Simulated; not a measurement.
## Molecular dynamics of SnNH6ClO (part 1 of 3)

System: SnNH6ClO.
Method: RHF/def2-SVP.

It belongs to a series of runs on one base structure; here: dynamics from the highest image of the converged band. Figures and captions count atoms from 1; the log counts them from 0 in places.

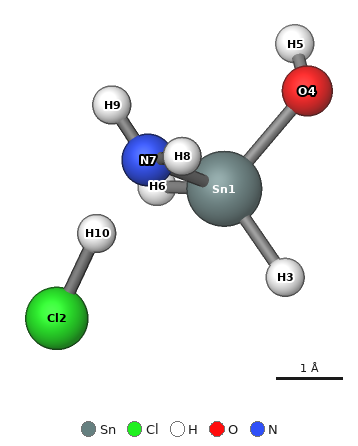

**Figure 1.** The structure as given in the input (ball-and-stick view, seen at a tilt; atoms are numbered from 1 in the order of the input). Sticks mark near contacts. Bond lengths as drawn: Cl–H 1.48 Å, H–N 1.01 Å, H–O 0.94 Å, H–Sn 1.68 to 1.69 Å, N–Sn 2.10 Å and O–Sn 1.97 Å.

**Input file**
```yaml
crystal:
  periodic: [false, false, false]
  atoms:
    - { symbol: Sn, position_ang: [0.000613, 0.382187, -0.185768] }
    - { symbol: Cl, position_ang: [1.183602, -0.132217, 3.041561] }
    - { symbol: H, position_ang: [1.414446, -0.435141, -0.595951] }
    - { symbol: O, position_ang: [-0.539307, 1.351552, -1.808215] }
    - { symbol: H, position_ang: [-1.455318, 1.521604, -1.963297] }
    - { symbol: H, position_ang: [-1.345883, -0.423384, 0.44609] }
    - { symbol: "N", position_ang: [0.522448, 1.88829, 1.183495] }
    - { symbol: H, position_ang: [1.290271, 2.469278, 0.883507] }
    - { symbol: H, position_ang: [-0.232064, 2.501014, 1.451178] }
    - { symbol: H, position_ang: [0.891992, 1.061417, 2.2096] }
basis:
  gaussian: { orbitals: def2-SVP }
hamiltonian:
  xc: hf
md:
  timestep: 0.5
  n_steps: 200
  ensemble: nve
  temperature: 300.0
  initial_velocities: maxwell_boltzmann
  seed: 6274
```

Launched with:
```bash
dft run input.yaml --threads 2 --pin off --max-ram 3072MiB --backend cpu --events-out ev --progress --plain --runs-dir out
```

**The program's output**
```
Engine: dft, aarch64-unknown-linux-gnu
Functional definition: HF
  exchange = exact_x
  correlation = 0
1166 factors; integrals over basis functions are off by at most 3.1e-4 eV
mean field evaluation 1: about -21912.0356 eV, gradient 4.3e1 eV
mean field evaluation 2: about -21912.1419 eV, gradient 4.3e1 eV
mean field evaluation 4: about -21915.9644 eV, gradient 3.2e0 eV
mean field evaluation 8: about -21916.0080 eV, gradient 2.5e-1 eV
mean field -21916.00824137 eV, -805.3984476663 hartree, gradient 8.5e-5 eV, S^2 0.000000; 0 other end points of the search recorded, 0 dependent functions left out
the calculation of the forces begins
reference -21916.00824137 eV, -805.3984476663 hartree; 30, 30 occupied and 72, 72 virtual orbitals, 1166 factors
md step     0: t =     0.00 fs  T =   300.0 K  F+E_penalty+E_count = -21916.00824137 eV  E_kin = 0.310224 eV  conserved = -21915.69801737 eV  (38 SCF iters)
these checks for a lower state are left out or cut short: starts, cluster_reference, orbital_swaps, neighbouring_geometries, increment
1166 factors; integrals over basis functions are off by at most 3.1e-4 eV
mean field evaluation 16: about -21916.0028 eV, gradient 7.6e-1 eV
mean field -21916.00427045 eV, -805.3983017378 hartree, gradient 8.8e-6 eV, S^2 0.000000; 0 other end points of the search recorded, 0 dependent functions left out
the calculation of the forces begins
reference -21916.00427045 eV, -805.3983017378 hartree; 30, 30 occupied and 72, 72 virtual orbitals, 1166 factors
md step     1: t =     0.50 fs  T =   296.3 K  F+E_penalty+E_count = -21916.00427045 eV  E_kin = 0.306360 eV  conserved = -21915.69791079 eV  (38 SCF iters)
[... from here on the SCF iterations and repeated set-up lines of each step are left out, up to the last step ...]
md step     2: t =     1.00 fs  T =   285.7 K  F+E_penalty+E_count = -21915.99309648 eV  E_kin = 0.295442 eV  conserved = -21915.69765420 eV  (38 SCF iters)
md step     3: t =     1.50 fs  T =   272.0 K  F+E_penalty+E_count = -21915.97861488 eV  E_kin = 0.281234 eV  conserved = -21915.69738124 eV  (38 SCF iters)
md step     4: t =     2.00 fs  T =   258.9 K  F+E_penalty+E_count = -21915.96496502 eV  E_kin = 0.267723 eV  conserved = -21915.69724161 eV  (38 SCF iters)
md step     5: t =     2.50 fs  T =   248.5 K  F+E_penalty+E_count = -21915.95428007 eV  E_kin = 0.256985 eV  conserved = -21915.69729536 eV  (38 SCF iters)
md step     6: t =     3.00 fs  T =   240.1 K  F+E_penalty+E_count = -21915.94578627 eV  E_kin = 0.248316 eV  conserved = -21915.69747052 eV  (38 SCF iters)
md step     7: t =     3.50 fs  T =   231.4 K  F+E_penalty+E_count = -21915.93686386 eV  E_kin = 0.239239 eV  conserved = -21915.69762518 eV  (37 SCF iters)
md step     8: t =     4.00 fs  T =   220.0 K  F+E_penalty+E_count = -21915.92517894 eV  E_kin = 0.227529 eV  conserved = -21915.69765021 eV  (38 SCF iters)
md step     9: t =     4.50 fs  T =   205.8 K  F+E_penalty+E_count = -21915.91035460 eV  E_kin = 0.212825 eV  conserved = -21915.69753001 eV  (38 SCF iters)
md step    10: t =     5.00 fs  T =   190.4 K  F+E_penalty+E_count = -21915.89424524 eV  E_kin = 0.196913 eV  conserved = -21915.69733177 eV  (29 SCF iters)
md step    11: t =     5.50 fs  T =   176.8 K  F+E_penalty+E_count = -21915.87992924 eV  E_kin = 0.182775 eV  conserved = -21915.69715426 eV  (29 SCF iters)
md step    12: t =     6.00 fs  T =   167.4 K  F+E_penalty+E_count = -21915.87017328 eV  E_kin = 0.173095 eV  conserved = -21915.69707871 eV  (26 SCF iters)
md step    13: t =     6.50 fs  T =   163.4 K  F+E_penalty+E_count = -21915.86615401 eV  E_kin = 0.169017 eV  conserved = -21915.69713737 eV  (27 SCF iters)
md step    14: t =     7.00 fs  T =   164.1 K  F+E_penalty+E_count = -21915.86694668 eV  E_kin = 0.169643 eV  conserved = -21915.69730378 eV  (27 SCF iters)
md step    15: t =     7.50 fs  T =   166.8 K  F+E_penalty+E_count = -21915.86994620 eV  E_kin = 0.172444 eV  conserved = -21915.69750269 eV  (39 SCF iters)
md step    16: t =     8.00 fs  T =   168.7 K  F+E_penalty+E_count = -21915.87205485 eV  E_kin = 0.174414 eV  conserved = -21915.69764035 eV  (39 SCF iters)
md step    17: t =     8.50 fs  T =   167.8 K  F+E_penalty+E_count = -21915.87114084 eV  E_kin = 0.173490 eV  conserved = -21915.69765112 eV  (39 SCF iters)
md step    18: t =     9.00 fs  T =   163.9 K  F+E_penalty+E_count = -21915.86703918 eV  E_kin = 0.169501 eV  conserved = -21915.69753847 eV  (39 SCF iters)
md step    19: t =     9.50 fs  T =   158.7 K  F+E_penalty+E_count = -21915.86148380 eV  E_kin = 0.164107 eV  conserved = -21915.69737718 eV  (39 SCF iters)
md step    20: t =    10.00 fs  T =   154.4 K  F+E_penalty+E_count = -21915.85696393 eV  E_kin = 0.159700 eV  conserved = -21915.69726418 eV  (27 SCF iters)
md step    21: t =    10.50 fs  T =   152.8 K  F+E_penalty+E_count = -21915.85524695 eV  E_kin = 0.157992 eV  conserved = -21915.69725484 eV  (39 SCF iters)
md step    22: t =    11.00 fs  T =   153.9 K  F+E_penalty+E_count = -21915.85652377 eV  E_kin = 0.159189 eV  conserved = -21915.69733495 eV  (27 SCF iters)
md step    23: t =    11.50 fs  T =   156.8 K  F+E_penalty+E_count = -21915.85960387 eV  E_kin = 0.162161 eV  conserved = -21915.69744323 eV  (28 SCF iters)
md step    24: t =    12.00 fs  T =   159.9 K  F+E_penalty+E_count = -21915.86284367 eV  E_kin = 0.165329 eV  conserved = -21915.69751479 eV  (38 SCF iters)
md step    25: t =    12.50 fs  T =   162.1 K  F+E_penalty+E_count = -21915.86514620 eV  E_kin = 0.167630 eV  conserved = -21915.69751603 eV  (38 SCF iters)
md step    26: t =    13.00 fs  T =   163.5 K  F+E_penalty+E_count = -21915.86648639 eV  E_kin = 0.169029 eV  conserved = -21915.69745707 eV  (38 SCF iters)
md step    27: t =    13.50 fs  T =   164.8 K  F+E_penalty+E_count = -21915.86776316 eV  E_kin = 0.170383 eV  conserved = -21915.69738004 eV  (38 SCF iters)
md step    28: t =    14.00 fs  T =   167.1 K  F+E_penalty+E_count = -21915.87014910 eV  E_kin = 0.172815 eV  conserved = -21915.69733374 eV  (38 SCF iters)
md step    29: t =    14.50 fs  T =   171.2 K  F+E_penalty+E_count = -21915.87433929 eV  E_kin = 0.176994 eV  conserved = -21915.69734578 eV  (37 SCF iters)
md step    30: t =    15.00 fs  T =   176.7 K  F+E_penalty+E_count = -21915.88012493 eV  E_kin = 0.182717 eV  conserved = -21915.69740766 eV  (38 SCF iters)
md step    31: t =    15.50 fs  T =   182.8 K  F+E_penalty+E_count = -21915.88652666 eV  E_kin = 0.189048 eV  conserved = -21915.69747905 eV  (38 SCF iters)
md step    32: t =    16.00 fs  T =   188.5 K  F+E_penalty+E_count = -21915.89241000 eV  E_kin = 0.194896 eV  conserved = -21915.69751401 eV  (38 SCF iters)
md step    33: t =    16.50 fs  T =   193.1 K  F+E_penalty+E_count = -21915.89718304 eV  E_kin = 0.199689 eV  conserved = -21915.69749439 eV  (37 SCF iters)
md step    34: t =    17.00 fs  T =   196.9 K  F+E_penalty+E_count = -21915.90106670 eV  E_kin = 0.203620 eV  conserved = -21915.69744704 eV  (38 SCF iters)
md step    35: t =    17.50 fs  T =   200.5 K  F+E_penalty+E_count = -21915.90470680 eV  E_kin = 0.207287 eV  conserved = -21915.69741949 eV  (38 SCF iters)
md step    36: t =    18.00 fs  T =   204.1 K  F+E_penalty+E_count = -21915.90849092 eV  E_kin = 0.211059 eV  conserved = -21915.69743185 eV  (38 SCF iters)
md step    37: t =    18.50 fs  T =   207.7 K  F+E_penalty+E_count = -21915.91225885 eV  E_kin = 0.214802 eV  conserved = -21915.69745681 eV  (38 SCF iters)
md step    38: t =    19.00 fs  T =   211.0 K  F+E_penalty+E_count = -21915.91568818 eV  E_kin = 0.218235 eV  conserved = -21915.69745325 eV  (38 SCF iters)
md step    39: t =    19.50 fs  T =   214.2 K  F+E_penalty+E_count = -21915.91888089 eV  E_kin = 0.221468 eV  conserved = -21915.69741337 eV  (38 SCF iters)
md step    40: t =    20.00 fs  T =   217.7 K  F+E_penalty+E_count = -21915.92248356 eV  E_kin = 0.225115 eV  conserved = -21915.69736813 eV  (38 SCF iters)
md step    41: t =    20.50 fs  T =   222.3 K  F+E_penalty+E_count = -21915.92724499 eV  E_kin = 0.229892 eV  conserved = -21915.69735329 eV  (38 SCF iters)
md step    42: t =    21.00 fs  T =   228.3 K  F+E_penalty+E_count = -21915.93347995 eV  E_kin = 0.236100 eV  conserved = -21915.69738004 eV  (38 SCF iters)
md step    43: t =    21.50 fs  T =   235.4 K  F+E_penalty+E_count = -21915.94086604 eV  E_kin = 0.243429 eV  conserved = -21915.69743701 eV  (40 SCF iters)
md step    44: t =    22.00 fs  T =   242.8 K  F+E_penalty+E_count = -21915.94858275 eV  E_kin = 0.251076 eV  conserved = -21915.69750630 eV  (38 SCF iters)
md step    45: t =    22.50 fs  T =   249.5 K  F+E_penalty+E_count = -21915.95558022 eV  E_kin = 0.258009 eV  conserved = -21915.69757137 eV  (37 SCF iters)
md step    46: t =    23.00 fs  T =   254.6 K  F+E_penalty+E_count = -21915.96086264 eV  E_kin = 0.263250 eV  conserved = -21915.69761227 eV  (38 SCF iters)
md step    47: t =    23.50 fs  T =   257.4 K  F+E_penalty+E_count = -21915.96382344 eV  E_kin = 0.266218 eV  conserved = -21915.69760567 eV  (38 SCF iters)
md step    48: t =    24.00 fs  T =   258.3 K  F+E_penalty+E_count = -21915.96460928 eV  E_kin = 0.267070 eV  conserved = -21915.69753972 eV  (37 SCF iters)
md step    49: t =    24.50 fs  T =   258.0 K  F+E_penalty+E_count = -21915.96427582 eV  E_kin = 0.266838 eV  conserved = -21915.69743791 eV  (38 SCF iters)
md step    50: t =    25.00 fs  T =   258.2 K  F+E_penalty+E_count = -21915.96440551 eV  E_kin = 0.267044 eV  conserved = -21915.69736170 eV  (38 SCF iters)
md step    51: t =    25.50 fs  T =   259.9 K  F+E_penalty+E_count = -21915.96617746 eV  E_kin = 0.268804 eV  conserved = -21915.69737330 eV  (38 SCF iters)
md step    52: t =    26.00 fs  T =   263.0 K  F+E_penalty+E_count = -21915.96946762 eV  E_kin = 0.271989 eV  conserved = -21915.69747819 eV  (38 SCF iters)
md step    53: t =    26.50 fs  T =   266.1 K  F+E_penalty+E_count = -21915.97280903 eV  E_kin = 0.275203 eV  conserved = -21915.69760637 eV  (38 SCF iters)
md step    54: t =    27.00 fs  T =   267.7 K  F+E_penalty+E_count = -21915.97445761 eV  E_kin = 0.276793 eV  conserved = -21915.69766466 eV  (38 SCF iters)
md step    55: t =    27.50 fs  T =   267.1 K  F+E_penalty+E_count = -21915.97379923 eV  E_kin = 0.276183 eV  conserved = -21915.69761615 eV  (38 SCF iters)
md step    56: t =    28.00 fs  T =   265.4 K  F+E_penalty+E_count = -21915.97192290 eV  E_kin = 0.274405 eV  conserved = -21915.69751822 eV  (37 SCF iters)
md step    57: t =    28.50 fs  T =   264.3 K  F+E_penalty+E_count = -21915.97079670 eV  E_kin = 0.273311 eV  conserved = -21915.69748546 eV  (38 SCF iters)
md step    58: t =    29.00 fs  T =   265.0 K  F+E_penalty+E_count = -21915.97159033 eV  E_kin = 0.273988 eV  conserved = -21915.69760238 eV  (38 SCF iters)
md step    59: t =    29.50 fs  T =   266.5 K  F+E_penalty+E_count = -21915.97342962 eV  E_kin = 0.275584 eV  conserved = -21915.69784531 eV  (38 SCF iters)
md step    60: t =    30.00 fs  T =   266.6 K  F+E_penalty+E_count = -21915.97375106 eV  E_kin = 0.275690 eV  conserved = -21915.69806117 eV  (38 SCF iters)
md step    61: t =    30.50 fs  T =   263.5 K  F+E_penalty+E_count = -21915.97052129 eV  E_kin = 0.272481 eV  conserved = -21915.69804005 eV  (38 SCF iters)
md step    62: t =    31.00 fs  T =   258.7 K  F+E_penalty+E_count = -21915.96519643 eV  E_kin = 0.267522 eV  conserved = -21915.69767395 eV  (37 SCF iters)
md step    63: t =    31.50 fs  T =   258.2 K  F+E_penalty+E_count = -21915.96407575 eV  E_kin = 0.266961 eV  conserved = -21915.69711440 eV  (38 SCF iters)
md step    64: t =    32.00 fs  T =   269.9 K  F+E_penalty+E_count = -21915.97588395 eV  E_kin = 0.279136 eV  conserved = -21915.69674819 eV  (38 SCF iters)
md step    65: t =    32.50 fs  T =   299.0 K  F+E_penalty+E_count = -21916.00611831 eV  E_kin = 0.309209 eV  conserved = -21915.69690965 eV  (37 SCF iters)
md step    66: t =    33.00 fs  T =   343.0 K  F+E_penalty+E_count = -21916.05226982 eV  E_kin = 0.354688 eV  conserved = -21915.69758158 eV  (37 SCF iters)
md step    67: t =    33.50 fs  T =   392.3 K  F+E_penalty+E_count = -21916.10405386 eV  E_kin = 0.405631 eV  conserved = -21915.69842272 eV  (37 SCF iters)
md step    68: t =    34.00 fs  T =   434.5 K  F+E_penalty+E_count = -21916.14833153 eV  E_kin = 0.449273 eV  conserved = -21915.69905893 eV  (38 SCF iters)
md step    69: t =    34.50 fs  T =   459.8 K  F+E_penalty+E_count = -21916.17472786 eV  E_kin = 0.475429 eV  conserved = -21915.69929837 eV  (37 SCF iters)
md step    70: t =    35.00 fs  T =   463.8 K  F+E_penalty+E_count = -21916.17877238 eV  E_kin = 0.479631 eV  conserved = -21915.69914134 eV  (37 SCF iters)
md step    71: t =    35.50 fs  T =   448.2 K  F+E_penalty+E_count = -21916.16217755 eV  E_kin = 0.463480 eV  conserved = -21915.69869744 eV  (38 SCF iters)
md step    72: t =    36.00 fs  T =   418.9 K  F+E_penalty+E_count = -21916.13132575 eV  E_kin = 0.433211 eV  conserved = -21915.69811497 eV  (38 SCF iters)
md step    73: t =    36.50 fs  T =   384.4 K  F+E_penalty+E_count = -21916.09501551 eV  E_kin = 0.397476 eV  conserved = -21915.69753907 eV  (37 SCF iters)
md step    74: t =    37.00 fs  T =   353.0 K  F+E_penalty+E_count = -21916.06215767 eV  E_kin = 0.365073 eV  conserved = -21915.69708494 eV  (37 SCF iters)
md step    75: t =    37.50 fs  T =   331.8 K  F+E_penalty+E_count = -21916.03988565 eV  E_kin = 0.343063 eV  conserved = -21915.69682248 eV  (38 SCF iters)
md step    76: t =    38.00 fs  T =   324.5 K  F+E_penalty+E_count = -21916.03237074 eV  E_kin = 0.335599 eV  conserved = -21915.69677182 eV  (38 SCF iters)
md step    77: t =    38.50 fs  T =   332.2 K  F+E_penalty+E_count = -21916.04044139 eV  E_kin = 0.343529 eV  conserved = -21915.69691258 eV  (37 SCF iters)
md step    78: t =    39.00 fs  T =   352.7 K  F+E_penalty+E_count = -21916.06188712 eV  E_kin = 0.364685 eV  conserved = -21915.69720237 eV  (37 SCF iters)
md step    79: t =    39.50 fs  T =   381.6 K  F+E_penalty+E_count = -21916.09216319 eV  E_kin = 0.394565 eV  conserved = -21915.69759850 eV  (37 SCF iters)
md step    80: t =    40.00 fs  T =   413.0 K  F+E_penalty+E_count = -21916.12515949 eV  E_kin = 0.427091 eV  conserved = -21915.69806851 eV  (37 SCF iters)
md step    81: t =    40.50 fs  T =   440.3 K  F+E_penalty+E_count = -21916.15386579 eV  E_kin = 0.455297 eV  conserved = -21915.69856852 eV  (38 SCF iters)
md step    82: t =    41.00 fs  T =   456.7 K  F+E_penalty+E_count = -21916.17124283 eV  E_kin = 0.472262 eV  conserved = -21915.69898067 eV  (38 SCF iters)
md step    83: t =    41.50 fs  T =   457.5 K  F+E_penalty+E_count = -21916.17216509 eV  E_kin = 0.473104 eV  conserved = -21915.69906092 eV  (38 SCF iters)
md step    84: t =    42.00 fs  T =   443.3 K  F+E_penalty+E_count = -21916.15696987 eV  E_kin = 0.458417 eV  conserved = -21915.69855237 eV  (37 SCF iters)
md step    85: t =    42.50 fs  T =   422.8 K  F+E_penalty+E_count = -21916.13474727 eV  E_kin = 0.437220 eV  conserved = -21915.69752751 eV  (36 SCF iters)
md step    86: t =    43.00 fs  T =   410.9 K  F+E_penalty+E_count = -21916.12157667 eV  E_kin = 0.424954 eV  conserved = -21915.69662303 eV  (37 SCF iters)
md step    87: t =    43.50 fs  T =   420.1 K  F+E_penalty+E_count = -21916.13100898 eV  E_kin = 0.434399 eV  conserved = -21915.69660993 eV  (37 SCF iters)
md step    88: t =    44.00 fs  T =   450.3 K  F+E_penalty+E_count = -21916.16320389 eV  E_kin = 0.465643 eV  conserved = -21915.69756136 eV  (38 SCF iters)
md step    89: t =    44.50 fs  T =   488.6 K  F+E_penalty+E_count = -21916.20395309 eV  E_kin = 0.505208 eV  conserved = -21915.69874485 eV  (38 SCF iters)
```

The run behind this (10 atoms in its input) needed 4.1 min of wall time on 2 threads of Arm Neoverse V2, with a peak memory of 0.21 GiB. The host was shared, and the program was a development build.
